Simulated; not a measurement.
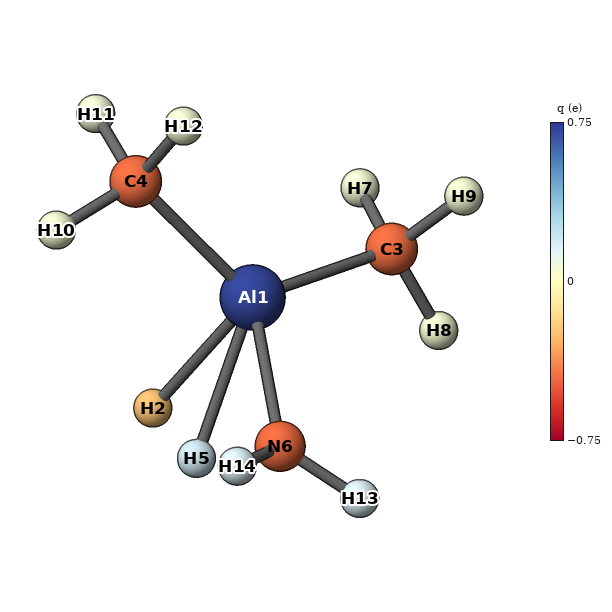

Atoms are coloured by their Mulliken charges. Geometry: start. Properties computed with RKS PBE0-D4/def2-SVP.

List the Mulliken charges.

```csv
atom,value (e)
Al1,0.70
H2,−0.22
C3,−0.44
C4,−0.44
H5,0.19
N6,−0.44
H7,0.06
H8,0.06
H9,0.06
H10,0.06
H11,0.06
H12,0.06
H13,0.15
H14,0.15
```

Mulliken values depend strongly on the basis set and can even reverse the polarity of a bond.

Timing: a run of the PBE0-D4/def2-SVP calculation behind this (14 atoms in its input) took 88 s of wall time on 4 threads of Arm Neoverse V1. The host was shared, and the program was a development build.
